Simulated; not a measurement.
**r2SCAN0/def2-SVPD run of C3HN (cyanoacetylene)**

What is the electronic atomisation energy of C3HN (cyanoacetylene) at r2SCAN0/def2-SVPD? 

Program for the calculation: unnamed code.

55 further runs of the same task are left out: 7 that didn't finish, 48 set aside as unsound or not needed.

### 1 The structure to begin with

C3HN has 5 atoms, charge 0, and is taken as a singlet. SMILES: `C#CC#N`. The shape is that of a PBE0-D4/def2-TZVP optimisation.

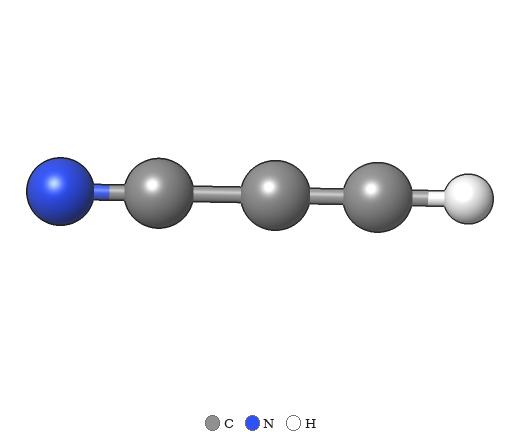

Viewed from a chosen angle; carbon grey, nitrogen blue, hydrogen white.

### 2 A single-point energy at r2SCAN0/def2-SVPD

Contents of job.yaml:

```yaml
crystal:
  periodic: [false, false, false]
  atoms:
    - symbol: C
      position_ang: [-0.137800, 1.253000, 0.148800]
    - symbol: C
      position_ang: [-0.000300, 0.068900, 0.002100]
    - symbol: C
      position_ang: [0.157500, -1.280600, -0.165000]
    - symbol: "N"
      position_ang: [0.291100, -2.418400, -0.305600]
    - symbol: H
      position_ang: [-0.260600, 2.303500, 0.278300]
basis:
  gaussian:
    orbitals: def2-SVPD
hamiltonian:
  xc: {name: r2SCAN0}
accuracy: high
output: {orbitals: {seedname: orbitals}}
```

The run is started by

```console
$ dft run job.yaml --threads 1 --pin off --max-ram 3480MiB --events-out events.jsonl --progress --plain --runs-dir runs
```

The log of the run:

```text
Warning: RAYON_NUM_THREADS=1 ignored (pool sized by the plan → 1); use --threads N
Functional definition: r2SCAN0
  name "r2SCAN0"
  parameter a = 0.25
  parameter k0 = 0.174
  parameter k1 = 0.065
  parameter a1 = 4.9479
  exchange = (1 - a)*r2scan_x(k0 = k0, k1 = k1, a1 = a1) + a*exact_x
  correlation = r2scan_c
1628 factors; integrals over basis functions are off by at most 3.4e-9 eV
mean field evaluation 1: about -4604.3459 eV, gradient 3.6e1 eV
mean field evaluation 2: about -4602.2749 eV, gradient 4.8e1 eV
mean field evaluation 4: about -4607.3142 eV, gradient 1.4e0 eV
mean field evaluation 8: about -4607.3217 eV, gradient 7.9e-2 eV
mean field evaluation 16: about -4607.3217 eV, gradient 2.1e-7 eV
mean field -4607.32172948 eV, -169.3159506036 hartree, gradient 3.8e-8 eV, S^2 0.000000; 0 other end points of the search recorded, 0 dependent functions left out
reference -4607.32173024 eV, -169.3159506314 hartree; 13, 13 occupied and 75, 75 virtual orbitals, 1628 factors
Total energy: -4607.32173024 eV, -169.3159506314 hartree
```

Run time: 5.4 s. Hardware: 1 thread of Arm Neoverse V2, shared host; peak memory 0.24 GiB.

### 3 The C atom at the same level

Contents of run.yaml:

```yaml
crystal:
  periodic: [false, false, false]
  atoms:
    - {symbol: C, position_ang: [0.000000, 0.000000, 0.000000]}
basis:
  gaussian:
    orbitals: def2-SVPD
hamiltonian:
  xc: {name: r2SCAN0}
accuracy: high
magnetization:
  spin_polarized: true
  initial_magnetization: 2
```

Run the same way, it converges to -37.78918 Eh (log not shown).

### 4 The H atom

Contents of molecule.yaml:

```yaml
crystal:
  periodic: [false, false, false]
  atoms:
    - {symbol: H, position_ang: [0.000000, 0.000000, 0.000000]}
basis:
  gaussian:
    orbitals: def2-SVPD
magnetization:
  spin_polarized: true
  initial_magnetization: 1
hamiltonian:
  xc: {name: r2SCAN0}
accuracy: high
```

Run the same way, it converges to -0.49923 Eh (log not shown).

### 5 The N atom, same level

Contents of job.yaml:

```yaml
crystal:
  periodic: [false, false, false]
  atoms:
    - {symbol: N, position_ang: [0.000000, 0.000000, 0.000000]}
basis:
  gaussian: {orbitals: def2-SVPD}
magnetization: {spin_polarized: true, initial_magnetization: 3}
hamiltonian: {xc: {name: r2SCAN0}}
accuracy: high
```

Run the same way, it converges to -54.51675 Eh (log not shown).

### 6 What came out

At r2SCAN0/def2-SVPD:

| quantity | value |
| --- | --- |
| molecule: total energy | -169.31595 Eh |
| molecule: HOMO energy | -9.26 eV |
| molecule: LUMO energy | -1.55 eV |
| molecule: HOMO–LUMO gap | 7.71 eV |
| C atom: total energy | -37.78918 Eh |
| C atom: ⟨S²⟩ | 2.007 |
| H atom: total energy | -0.49923 Eh |
| H atom: ⟨S²⟩ | 0.750 |
| N atom: total energy | -54.51675 Eh |
| N atom: ⟨S²⟩ | 3.756 |
| electronic atomisation energy | 25.373 eV |

**Reading.** Taking the molecule apart into free atoms costs 25.37 eV (2448 kJ/mol), before zero-point energy and without spin-orbit coupling.
